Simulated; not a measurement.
# Stretching a chain: linear Ru chain

Runs of a linear Ru chain, by LDA; each point is a run of its own.

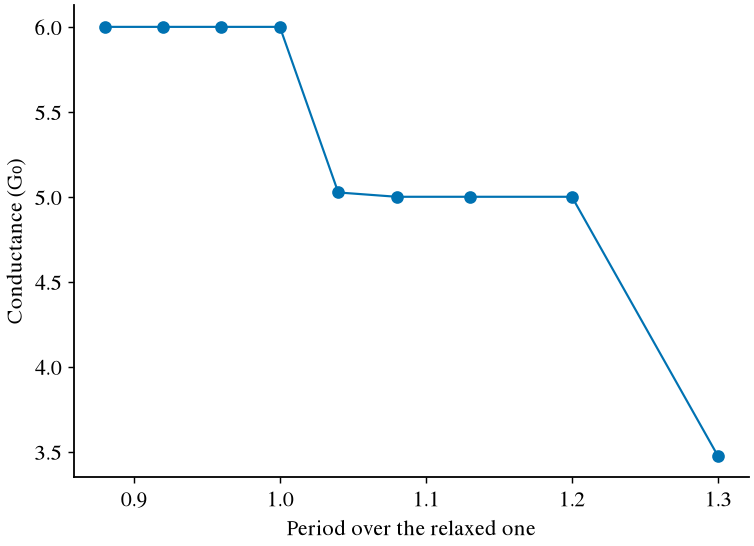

At the relaxed period the conductance is 6.00 G₀; squeezed to 0.88 of it the chain has 6.00 and drawn out to 1.30 it has 3.47. The sizes of the chain's magnetic moments add up to 0.0 μB a cell at 0.88 and 3.2 at 1.3. They change most between 1.2 and 1.3, from 1.7 to 3.2 μB, where the conductance goes from 5.00 to 3.47 G₀; runs started from other moments may change elsewhere. The atoms stay evenly spaced along the axis here, where a real chain might bend, pair up or break. The values count the open channels of a perfect chain, without contacts. Thermal smearing or an odd number of channels over both spins keeps some of them from being whole numbers.

| Period over the relaxed one | Conductance (G₀) |
| --- | --- |
| 0.88 | 6.00 |
| 0.92 | 6.00 |
| 0.96 | 6.00 |
| 1 | 6.00 |
| 1.04 | 5.03 |
| 1.08 | 5.00 |
| 1.13 | 5.00 |
| 1.2 | 5.00 |
| 1.3 | 3.47 |

Unless a measurement is named, the values are calculated.

Measured cost of this study's runs, whether or not they are used above (SCF and transmission, LDA, spin-polarised, Ru, 1 atom, cutoff 420 eV), all on 4 threads of Arm Neoverse V1, shared host:

| k-mesh | wall time |
| --- | --- |
| 1×1×43 | 20 s |
| 1×1×41 | 20 s |
| 1×1×39 | 19 s |
| 1×1×38 | 20 s |
| 1×1×36 | 18 s |
| 1×1×35 | 15 s |
| 1×1×34 | 15 s |
| 1×1×32 | 20 s |
| 1×1×29 | 21 s |
